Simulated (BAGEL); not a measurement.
# doublet GeHBrO− at 4 levels

We compute a comparison of 4 runs (UHF/STO-3G, UHF/3-21G, ROHF/6-31G*, ROHF/def2-SVPD) of doublet GeHBrO−. 

Program for the calculation: BAGEL 1.2.2.

5 further runs of the same task are left out: 2 that didn't finish, 3 set aside as unsound or not needed.

### Step 1. The molecule

GeHBrO−: 4 atoms, total charge -1, spin state doublet. As SMILES of the parent species, `[OH][Ge][Br]`. The coordinates come from a PBE0-D4/def2-TZVP relaxation. That shape belongs to the parent species and isn't relaxed for this state.

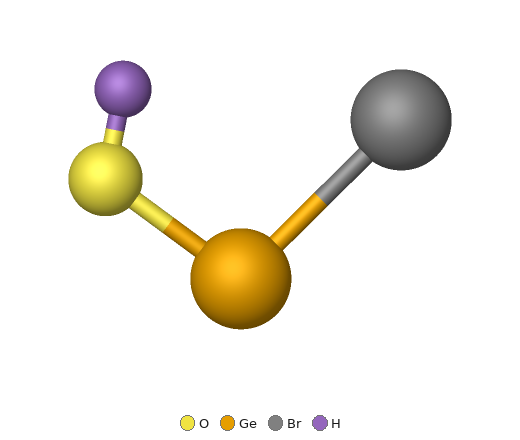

The structure, seen from a chosen angle (oxygen yellow, germanium amber, bromine grey, hydrogen purple).

### Step 2. The energy at UHF/STO-3G (density fitting with qzvpp-jkfit) (run 1)

File hf.json:

```json
{ "bagel": [

{
  "title": "molecule",
  "basis": "sto-3g",
  "df_basis": "qzvpp-jkfit",
  "angstrom": true,
  "geometry": [
    { "atom": "O", "xyz": [   -0.884800,    0.569300,   -0.516300 ] },
    { "atom": "Ge", "xyz": [   -0.674200,   -0.628600,    0.771400 ] },
    { "atom": "Br", "xyz": [    1.688500,   -0.856600,    0.675300 ] },
    { "atom": "H", "xyz": [   -0.074000,    0.855700,   -0.950600 ] }
  ]
},
{ "title": "uhf", "charge": -1, "nopen": 1 },
{ "title": "print", "file": "orbitals.molden", "orbitals": true }

]}
```

The run is started by

```
BAGEL_NUM_THREADS=1 BAGEL hf.json > hf.out
```

The log of the run:

```text
* using 1 threads per process

  ===============================================================
  ===============================================================

  *** Geometry ***

  { "atom" : "O", "xyz" : [     -1.672030,      1.075821,     -0.975666 ] },
  { "atom" : "Ge", "xyz" : [     -1.274053,     -1.187882,      1.457735 ] },
  { "atom" : "Br", "xyz" : [      3.190803,     -1.618739,      1.276132 ] },
  { "atom" : "H", "xyz" : [     -0.139840,      1.617039,     -1.796374 ] },

  Number of auxiliary basis functions:      627

  Since a DF basis is specified, we compute 2- and 3-index integrals:
    o Being stored without compression. Storage requirement is 0.009 GB

  Number of basis functions:       42
  Number of electrons      :       76

    * METHOD: MOLECULE                             0.23

  *** Open-shell HF ***

  === Nuclear Repulsion ===
   390.5268563829

      * DIIS with orbital gradients will be used.

  === UHF iteration (sto-3g) ===
      0      -4670.67860772          0.01852733           0.11
      1      -4670.72938317          0.00500326           0.10
      2      -4670.73426200          0.00166656           0.10
      3      -4670.73478264          0.00050357           0.10
      4      -4670.73491585          0.00010258           0.10
      5      -4670.73492399          0.00001646           0.10
      6      -4670.73492449          0.00000383           0.11
      7      -4670.73492458          0.00000129           0.10
      8      -4670.73492461          0.00000057           0.10
      9      -4670.73492462          0.00000011           0.10
     10      -4670.73492462          0.00000004           0.10
     11      -4670.73492462          0.00000002           0.10
     12      -4670.73492462          0.00000001           0.10
    * SCF iteration converged.

    * S^2 (UHF) is 0.7542

    * Permanent dipole moment:
           (   -0.617295,     0.011174,     0.078346) a.u.

    * METHOD: UHF                                  1.48

    * METHOD: PRINT                                0.00

  ===============================================================
```

Run time: 1.9 s. Hardware: 1 thread of Intel Xeon 6975P-C (Granite Rapids), shared host; peak memory 0.1 GiB.

### Step 3. A single-point energy at UHF/3-21G (density fitting with qzvpp-jkfit) (run 2)

File job.json:

```json
{ "bagel": [

{
  "title": "molecule",
  "basis": "3-21g",
  "df_basis": "qzvpp-jkfit",
  "angstrom": true,
  "geometry": [
    { "atom": "O", "xyz": [      -0.884800,       0.569300,      -0.516300 ] },
    { "atom": "Ge", "xyz": [      -0.674200,      -0.628600,       0.771400 ] },
    { "atom": "Br", "xyz": [       1.688500,      -0.856600,       0.675300 ] },
    { "atom": "H", "xyz": [      -0.074000,       0.855700,      -0.950600 ] }
  ]
},

{ "title": "uhf", "charge": -1, "nopen": 1 },

{ "title": "print", "file": "orbitals.molden", "orbitals": true }

]}
```

The run is started by

```
BAGEL_NUM_THREADS=1 BAGEL job.json > job.out
```

The log of the run:

```text
* using 1 threads per process

  ===============================================================
  ===============================================================

  *** Geometry ***

  { "atom" : "O", "xyz" : [     -1.672030,      1.075821,     -0.975666 ] },
  { "atom" : "Ge", "xyz" : [     -1.274053,     -1.187882,      1.457735 ] },
  { "atom" : "Br", "xyz" : [      3.190803,     -1.618739,      1.276132 ] },
  { "atom" : "H", "xyz" : [     -0.139840,      1.617039,     -1.796374 ] },

  Number of auxiliary basis functions:      627

  Since a DF basis is specified, we compute 2- and 3-index integrals:
    o Being stored without compression. Storage requirement is 0.015 GB

  Number of basis functions:       55
  Number of electrons      :       76

    * METHOD: MOLECULE                             0.23

  *** Open-shell HF ***

  === Nuclear Repulsion ===
   390.5268563829

      * DIIS with orbital gradients will be used.

  === UHF iteration (3-21g) ===
      0      -4700.35152893          0.04539385           0.15
      1      -4700.44107995          0.02836937           0.14
      2      -4700.46806405          0.01796941           0.14
      3      -4700.48419827          0.00065972           0.14
      4      -4700.48437376          0.00018850           0.14
      5      -4700.48439744          0.00005825           0.15
      6      -4700.48440122          0.00001510           0.14
      7      -4700.48440166          0.00000395           0.14
      8      -4700.48440174          0.00000168           0.14
      9      -4700.48440176          0.00000050           0.14
     10      -4700.48440177          0.00000017           0.14
     11      -4700.48440177          0.00000009           0.14
     12      -4700.48440177          0.00000004           0.14
     13      -4700.48440177          0.00000002           0.14
     14      -4700.48440177          0.00000001           0.14
    * SCF iteration converged.

    * S^2 (UHF) is 0.7567

    * Permanent dipole moment:
           (   -0.823314,    -0.108679,     0.240526) a.u.

    * METHOD: UHF                                  2.33

    * METHOD: PRINT                                0.00

  ===============================================================
```

Run time: 2.7 s. Hardware: 1 thread of Intel Xeon 6975P-C (Granite Rapids), shared host; peak memory 0.12 GiB.

Run 3 isn't shown in full; the table further down has it.

### Step 4. The energy at ROHF/def2-SVPD (density fitting with qzvpp-jkfit) (run 4)

Edit job.json of step 3 so:

```diff
@@ -4,3 +4,3 @@
   "title": "molecule",
-  "basis": "3-21g",
+  "basis": "def2-svpd.json",
   "df_basis": "qzvpp-jkfit",
@@ -15,3 +15,3 @@
 
-{ "title": "uhf", "charge": -1, "nopen": 1 },
+{ "title": "rohf", "charge": -1, "nopen": 1 },
```

The basis set def2-SVPD is read from a file made from the Basis Set Exchange's data (not shown).

The run is started by

```
BAGEL_NUM_THREADS=1 BAGEL job.json > job.out
```

The log of the run:

```text
* using 1 threads per process

  ===============================================================
  ===============================================================

  *** Geometry ***

  { "atom" : "O", "xyz" : [     -1.672030,      1.075821,     -0.975666 ] },
  { "atom" : "Ge", "xyz" : [     -1.274053,     -1.187882,      1.457735 ] },
  { "atom" : "Br", "xyz" : [      3.190803,     -1.618739,      1.276132 ] },
  { "atom" : "H", "xyz" : [     -0.139840,      1.617039,     -1.796374 ] },

  Number of auxiliary basis functions:      627

  Since a DF basis is specified, we compute 2- and 3-index integrals:
    o Being stored without compression. Storage requirement is 0.061 GB

  Number of basis functions:      110
  Number of electrons      :       76

    * METHOD: MOLECULE                             0.34

  *** Open-shell HF ***

  === Nuclear Repulsion ===
   390.5268563829

      * DIIS with orbital gradients will be used.

  === ROHF iteration (def2-svpd.json) ===
      0      -4722.41440043          0.03787249           0.34
      1      -4722.52930833          0.03464216           0.35
      2      -4722.59701327          0.02392443           0.34
      3      -4722.67867139          0.00131922           0.33
      4      -4722.67917691          0.00050546           0.33
      5      -4722.67926061          0.00014071           0.34
      6      -4722.67927499          0.00003998           0.33
      7      -4722.67927700          0.00001256           0.33
      8      -4722.67927723          0.00000517           0.33
      9      -4722.67927732          0.00000226           0.34
     10      -4722.67927731          0.00000083           0.34
     11      -4722.67927731          0.00000033           0.33
     12      -4722.67927730          0.00000012           0.34
     13      -4722.67927730          0.00000004           0.33
     14      -4722.67927730          0.00000002           0.33
     15      -4722.67927730          0.00000001           0.33
    * SCF iteration converged.

    * S^2 (ROHF) is 0.7500

    * Permanent dipole moment:
           (   -0.843092,    -0.116567,     0.252127) a.u.

    * METHOD: ROHF                                 5.73

    * METHOD: PRINT                                0.01

  ===============================================================
```

Run time: 6.3 s. Hardware: 1 thread of Intel Xeon 6975P-C (Granite Rapids), shared host; peak memory 0.22 GiB.

### Step 5. Overview of the runs

```csv
run,level,energy (Eh),⟨S²⟩,wall time
1,UHF/STO-3G (density fitting with qzvpp-jkfit),-4670.734925,0.754,1.9 s
2,UHF/3-21G (density fitting with qzvpp-jkfit),-4700.484402,0.757,2.7 s
3,"ROHF/6-31G* (density fitting with qzvpp-jkfit, spherical functions)",-4722.690244,0.750,4.2 s
4,ROHF/def2-SVPD (density fitting with qzvpp-jkfit),-4722.679277,0.750,6.3 s
```

### Step 6. What came out

| quantity | value |
| --- | --- |
| run 4: total energy | -4722.67928 Eh |
| run 4: ⟨S²⟩ | 0.750 |

What this shows: In run 1 the basis is minimal, so the values are rough. All runs together took 15 s, the longest 6.3 s.
